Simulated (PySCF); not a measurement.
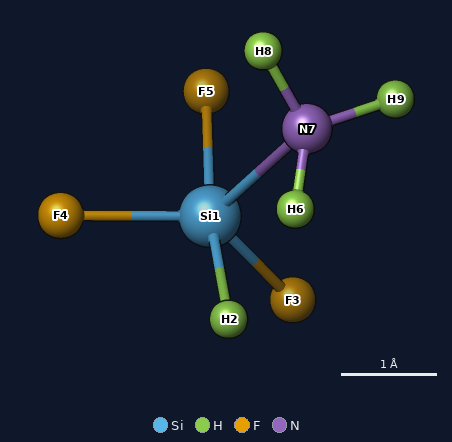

**Figure 1.** The starting structure (ball-and-stick view, seen at a tilt; atoms are numbered from 1 in the order of the input). Bond lengths as drawn: F–Si 1.59 to 1.65 Å, H–N 0.93 to 1.03 Å, H–Si 1.59 Å and N–Si 1.91 Å.

Geometry relaxation, with input and output: SiNH₄F₃ (part 1 of 2)

SiNH₄F₃, computed with RKS PBE0-D4/def2-TZVP, density fitting (PySCF 2.14.0).

The geometry is a transition state displaced along its imaginary mode. The reaction was set up to form Si1–N7 and H2–H6 and to break Si1–H2 and H6–N7 (atoms counted from 1 in the order of the input); sticks are drawn by distance alone.

### What the program printed
```
relax step 1: E = -17579.504736 eV, largest force component 6.0336 eV/A
relax step 2: E = -17580.079124 eV, largest force component 2.6208 eV/A
relax step 3: E = -17580.332616 eV, largest force component 2.3154 eV/A
relax step 4: E = -17580.316062 eV, largest force component 1.5263 eV/A
relax step 5: E = -17580.379876 eV, largest force component 1.2870 eV/A
relax step 6: E = -17580.092703 eV, largest force component 3.3581 eV/A
relax step 7: E = -17580.515941 eV, largest force component 0.7277 eV/A
relax step 8: E = -17580.531061 eV, largest force component 0.6462 eV/A
relax step 9: E = -17580.523764 eV, largest force component 1.0551 eV/A
relax step 10: E = -17580.547977 eV, largest force component 0.6701 eV/A
relax step 11: E = -17580.556157 eV, largest force component 0.3272 eV/A
relax step 12: E = -17580.564551 eV, largest force component 0.1572 eV/A
relax step 13: E = -17580.555958 eV, largest force component 0.6524 eV/A
relax step 14: E = -17580.567120 eV, largest force component 0.0871 eV/A
relax step 15: E = -17580.568339 eV, largest force component 0.1339 eV/A
relax step 16: E = -17580.573246 eV, largest force component 0.0852 eV/A
relax step 17: E = -17580.586919 eV, largest force component 0.2189 eV/A
relax step 18: E = -17580.617622 eV, largest force component 0.3486 eV/A
relax step 19: E = -17580.644758 eV, largest force component 1.4307 eV/A
relax step 20: E = -17580.664109 eV, largest force component 2.4437 eV/A
relax step 21: E = -17580.714531 eV, largest force component 1.3861 eV/A
relax step 22: E = -17580.815538 eV, largest force component 1.5129 eV/A
relax step 23: E = -17580.833336 eV, largest force component 2.2774 eV/A
relax step 24: E = -17580.840953 eV, largest force component 2.5212 eV/A
relax step 25: E = -17581.045895 eV, largest force component 0.8507 eV/A
relax step 26: E = -17581.066235 eV, largest force component 0.9723 eV/A
relax step 27: E = -17581.096442 eV, largest force component 0.6160 eV/A
relax step 28: E = -17581.091205 eV, largest force component 0.8851 eV/A
relax step 29: E = -17581.085512 eV, largest force component 0.7186 eV/A
relax step 30: E = -17581.120541 eV, largest force component 0.5294 eV/A
relax step 31: E = -17581.129059 eV, largest force component 0.2513 eV/A
relax step 32: E = -17581.133414 eV, largest force component 0.1282 eV/A
relax step 33: E = -17581.137239 eV, largest force component 0.3410 eV/A
relax step 34: E = -17581.130153 eV, largest force component 0.6396 eV/A
relax step 35: E = -17581.146190 eV, largest force component 0.2165 eV/A
relax step 36: E = -17581.149186 eV, largest force component 0.1633 eV/A
relax step 37: E = -17581.152427 eV, largest force component 0.1667 eV/A
relax step 38: E = -17581.154841 eV, largest force component 0.1897 eV/A
relax step 39: E = -17581.157354 eV, largest force component 0.1539 eV/A
relax step 40: E = -17581.161073 eV, largest force component 0.1446 eV/A
relax step 41: E = -17581.162368 eV, largest force component 0.1440 eV/A
relax step 42: E = -17581.163073 eV, largest force component 0.0681 eV/A
relax step 43: E = -17581.163771 eV, largest force component 0.0792 eV/A
relax step 44: E = -17581.164650 eV, largest force component 0.1454 eV/A
relax step 45: E = -17581.165957 eV, largest force component 0.1779 eV/A
relax step 46: E = -17581.167604 eV, largest force component 0.1197 eV/A
relax step 47: E = -17581.169710 eV, largest force component 0.1056 eV/A
relax step 48: E = -17581.170385 eV, largest force component 0.1938 eV/A
relax step 49: E = -17581.171858 eV, largest force component 0.0419 eV/A
relax step 50: E = -17581.172573 eV, largest force component 0.0320 eV/A
relax step 51: E = -17581.173125 eV, largest force component 0.0458 eV/A
relax step 52: E = -17581.173417 eV, largest force component 0.0429 eV/A
relax step 53: E = -17581.173603 eV, largest force component 0.0291 eV/A
relax step 54: E = -17581.173720 eV, largest force component 0.0231 eV/A
relax step 55: E = -17581.173770 eV, largest force component 0.0242 eV/A
relax step 56: E = -17581.173817 eV, largest force component 0.0099 eV/A
relax step 57: E = -17581.173848 eV, largest force component 0.0242 eV/A
relax step 58: E = -17581.173862 eV, largest force component 0.0095 eV/A
relax step 59: E = -17581.173868 eV, largest force component 0.0024 eV/A
```

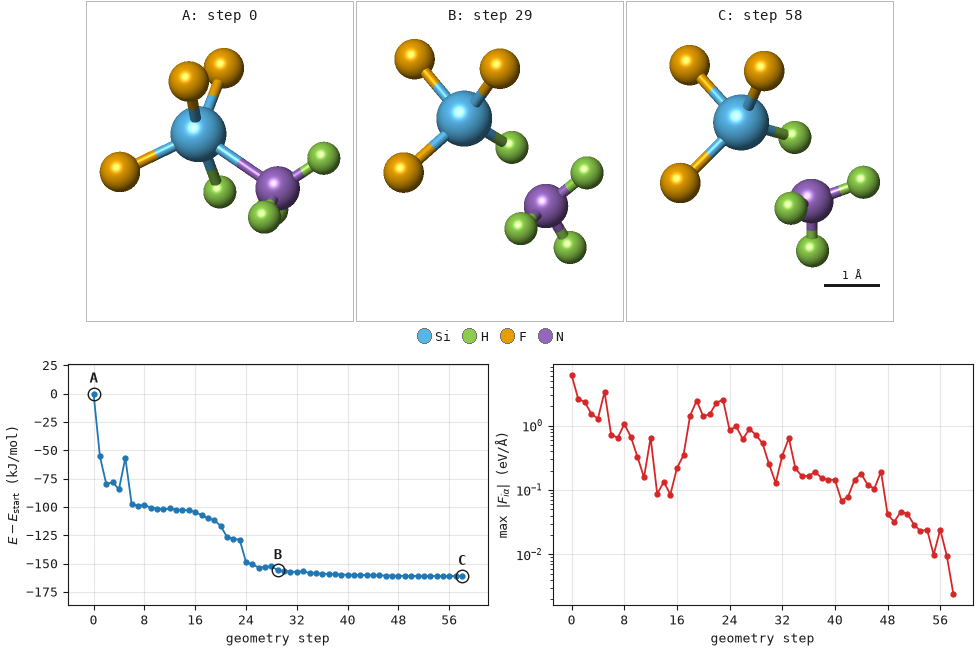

**Figure 2.** Frames of the relaxation (ball-and-stick view, seen at a tilt) above the curves, on which the letters mark them (the first geometry is step 0 here and step 1 in the log).

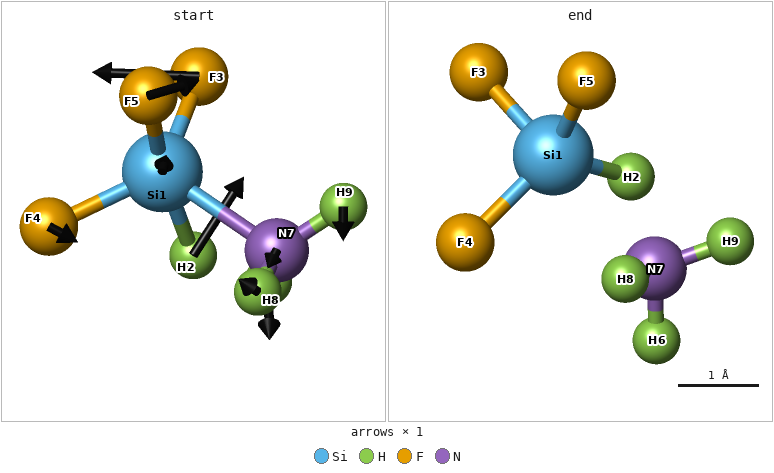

**Figure 3.** Before (left) and after (right) the relaxation, at one scale (ball-and-stick view, seen at a tilt). The black arrows give the displacements, at true length. The energy falls by 161.0 kJ/mol in 58 geometry steps. The largest force component goes from 6 to 0.0024 eV/Å. The largest move after the best rigid fit is that of F3, 1.35 Å. Largest moves by element: F 1.35 Å, H 1.19 Å, Si 0.30 Å, N 0.28 Å. Distances before and after: Si1–N7 1.912 → 2.205 Å, Si1–H2 1.590 → 1.471 Å, H6–N7 0.931 → 1.014 Å, Si1–F5 1.653 → 1.599 Å. Among the angles that change: H2–Si1–F5 169.2° → 119.3°, F3–Si1–F4 130.2° → 98.6°, H2–Si1–F4 90.4° → 119.3°. (Atoms are counted from 1 in the order of the input.)

```
Total energy -17581.173868 eV, <S^2> 0.0000
```

### Trajectory as extended XYZ (Å, eV, eV/Å), 23 of the 59 frames kept, from step=1 to step=59
```
9
Properties=species:S:1:pos:R:3:forces:R:3 step=1 energy=-17579.50474
Si   -0.6356   -0.4983   -0.0599   -0.6429  -0.4295  -0.0743
H     0.5372   -1.3772    0.5564   -0.8158  -0.3085  -0.1723
F    -0.6348   -1.3980   -1.3745   -0.2057  -0.1373  -0.3133
F    -1.4705   -0.6480    1.2887   -0.3538   0.0038   0.1683
F    -1.6449    0.6451   -0.6983    0.6919  -0.3615   0.3165
H     1.1783   -0.0736    0.3933    3.8227  -3.4657   2.1865
N     0.8312    0.7221    0.0576   -2.7666   6.0336  -2.5729
H     0.6800    1.5281    0.6756    0.1895  -0.7139   0.0586
H     1.1594    1.0999   -0.8389    0.0831  -0.6212   0.4017
9
Properties=species:S:1:pos:R:3:forces:R:3 step=4 energy=-17580.31606
Si   -0.6992   -0.5805   -0.0563   -1.5263  -0.2070  -0.4286
H     0.3133   -1.4877    0.5148    0.4564   0.1213   0.1085
F    -0.9816   -1.5313   -1.3486    0.1312   0.7290   0.5091
F    -1.7636   -0.8282    1.1513    0.4833   0.4071  -0.6220
F    -1.3784    0.7882   -0.6540    0.0751  -0.6625   0.2065
H     1.5406    0.1243    0.4511    1.0488  -0.0449   0.3495
N     0.9530    0.8290    0.0674   -0.8364  -1.4576   0.1337
H     0.7642    1.5624    0.7167   -0.0043   0.6392   0.1610
H     1.2544    1.1224   -0.8374    0.1727   0.4755  -0.4141
9
Properties=species:S:1:pos:R:3:forces:R:3 step=6 energy=-17580.09270
Si   -0.7337   -0.5408   -0.0773    0.9283  -0.9812   0.5639
H     0.4037   -1.4715    0.5399   -1.2028   0.1444  -0.4183
F    -1.0179   -1.4439   -1.3508    0.0307  -0.1024  -0.4502
F    -1.7817   -0.7546    1.0949   -0.2299   0.1376   0.3806
F    -1.4337    0.8190   -0.6801    0.4821  -0.2252   0.2140
H     1.7730    0.1471    0.5206   -2.7627   1.1921  -1.2275
N     0.8686    0.6412    0.0932    3.3581   1.7380   0.6070
H     0.7298    1.5107    0.6718   -0.1349  -1.1086  -0.3828
H     1.1938    1.0946   -0.7999   -0.4687  -0.7962   0.7155
9
Properties=species:S:1:pos:R:3:forces:R:3 step=9 energy=-17580.52376
Si   -0.7428   -0.5610   -0.0815   -0.0251  -1.0551   0.2256
H     0.2255   -1.5317    0.4871    0.1642   0.0077   0.0395
F    -1.0434   -1.4256   -1.4055    0.0406   0.1511   0.0671
F    -1.8153   -0.7190    1.1039    0.0351   0.0914  -0.0282
F    -1.3260    0.8103   -0.6474   -0.2960   0.8445  -0.3447
H     1.6987    0.1311    0.4972    0.1978   0.1130   0.0267
N     0.9675    0.7091    0.1060   -0.1596  -0.7148   0.1492
H     0.7722    1.4817    0.7207   -0.0449   0.3378   0.1292
H     1.2477    1.0589   -0.7953    0.0877   0.2214  -0.2648
9
Properties=species:S:1:pos:R:3:forces:R:3 step=12 energy=-17580.56455
Si   -0.7622   -0.5573   -0.1035   -0.0696   0.0047   0.0625
H     0.1457   -1.5937    0.4710   -0.0212   0.0424  -0.0204
F    -1.0643   -1.3482   -1.4640   -0.0135  -0.0046  -0.0047
F    -1.8628   -0.6349    1.0626    0.0726   0.0140  -0.0827
F    -1.2637    0.8878   -0.6758    0.0617  -0.0387   0.0394
H     1.7402    0.0780    0.5380   -0.0235   0.0857  -0.0116
N     0.9812    0.6247    0.1435    0.0198  -0.1572   0.0568
H     0.7811    1.4144    0.7493   -0.0134   0.0167  -0.0030
H     1.2705    1.0008   -0.7534   -0.0158   0.0332  -0.0377
9
Properties=species:S:1:pos:R:3:forces:R:3 step=14 energy=-17580.56712
Si   -0.7699   -0.5691   -0.1172   -0.0033   0.0415  -0.0765
H     0.1230   -1.6165    0.4327    0.0871  -0.0814   0.0319
F    -1.0983   -1.3445   -1.4819   -0.0323   0.0191   0.0079
F    -1.8622   -0.6370    1.0498   -0.0430   0.0186   0.0297
F    -1.2360    0.8907   -0.6766   -0.0425   0.0095  -0.0280
H     1.7504    0.0684    0.5423   -0.0236   0.0696   0.0140
N     0.9767    0.6014    0.1592    0.0354  -0.0313   0.0007
H     0.7608    1.3849    0.7694    0.0239  -0.0380   0.0031
H     1.2504    0.9961   -0.7362   -0.0067  -0.0090   0.0167
9
Properties=species:S:1:pos:R:3:forces:R:3 step=17 energy=-17580.58692
Si   -0.7922   -0.5810   -0.1822   -0.1921  -0.0027   0.1250
H     0.0899   -1.6550    0.3644   -0.0351   0.0871  -0.0719
F    -1.2144   -1.4265   -1.4837   -0.0623   0.1042   0.0871
F    -1.8682   -0.5160    1.0079    0.2189  -0.0585  -0.1143
F    -1.1888    0.8633   -0.8392    0.1590  -0.1778  -0.0614
H     1.7128    0.0790    0.6389    0.0106  -0.0774   0.0450
N     0.9382    0.5908    0.2355   -0.1009   0.1133   0.0321
H     0.6916    1.3595    0.8536   -0.0273  -0.0264  -0.0255
H     1.2356    1.0069   -0.6409    0.0286   0.0412  -0.0171
9
Properties=species:S:1:pos:R:3:forces:R:3 step=19 energy=-17580.64476
Si   -0.7420   -0.6515   -0.3613   -0.4017  -0.9431  -1.4136
H     0.2841   -1.7176    0.0204   -0.3121   0.7391  -0.4834
F    -1.4528   -1.5796   -1.5587    0.6088   0.5834   1.4307
F    -1.6720   -0.5238    0.9071   -0.2620  -0.0962   0.3814
F    -1.0989    0.7099   -1.1687    0.6943  -0.1046   0.2215
H     1.6645    0.1749    0.7642   -0.2258   0.0309   0.4084
N     0.8471    0.6927    0.4557    0.0042   0.6248  -0.6743
H     0.5067    1.3438    1.1822    0.3560  -0.5888  -0.4839
H     1.1832    1.2604   -0.3414   -0.4648  -0.2479   0.6155
9
Properties=species:S:1:pos:R:3:forces:R:3 step=22 energy=-17580.81554
Si   -0.7605   -0.7004   -0.3527   -1.1030  -0.6469  -0.4647
H     0.2998   -1.6313    0.0155    0.2796  -0.1051  -0.2979
F    -1.6135   -1.7825   -1.3179    0.7886   1.5129   1.2945
F    -1.6245   -0.3839    0.9587    0.0713  -0.2155  -0.4819
F    -0.8964    0.6028   -1.2837   -0.0698  -0.5467  -0.2736
H     1.6608    0.2985    0.8387    0.0223  -0.0352   0.6593
N     0.8531    0.7309    0.4221   -0.1708   0.3489  -0.4105
H     0.4398    1.4663    1.0025    0.4064  -0.4258  -0.0603
H     1.2086    1.1733   -0.4212   -0.2283   0.1139   0.0349
9
Properties=species:S:1:pos:R:3:forces:R:3 step=25 energy=-17581.04589
Si   -0.7638   -0.7714   -0.4711   -0.4439   0.7898  -0.7131
H     0.3668   -1.6332   -0.2226    0.4513  -0.1147  -0.0454
F    -1.6677   -1.7527   -1.3719    0.0925   0.3032   0.3287
F    -1.6469   -0.4686    0.8064   -0.1032  -0.0399  -0.0032
F    -0.7259    0.5275   -1.4427   -0.0044  -0.8507   0.3681
H     1.6091    0.3938    1.0479    0.2538  -0.1822   0.6295
N     0.8051    0.7714    0.5863   -0.2674   0.1604  -0.5971
H     0.3642    1.4946    1.1431    0.0828  -0.1682   0.2005
H     1.1666    1.2339   -0.2375   -0.0658   0.1013  -0.1695
```

The PBE0-D4/def2-TZVP run behind this (9 atoms in its input) took 11 min of wall time on 4 threads of Arm Neoverse V2. The host was shared with other jobs.
